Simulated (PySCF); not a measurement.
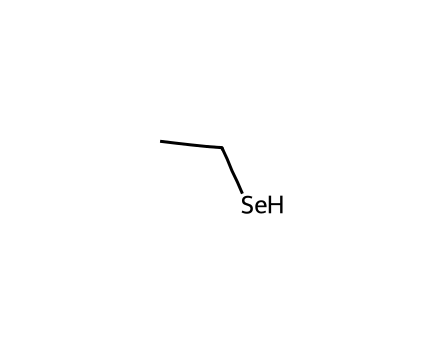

The picture comes from a calculation with PySCF.

Skeletal drawing of a molecule.

> Write the SMILES.

CC[SeH]

> Give the formula, hydrogens included.

C2H6Se.

> An optimisation with PBE0-D3(BJ)/def2-SVP gave a structure of which point group?

C1.

Cost: the PBE0-D3(BJ)/def2-SVP geometry optimisation behind this (9 atoms in its input) needed 14 s of wall time on one thread of Intel Xeon Platinum 8259CL, with a peak memory of 0.39 GiB. The host was shared with other jobs.
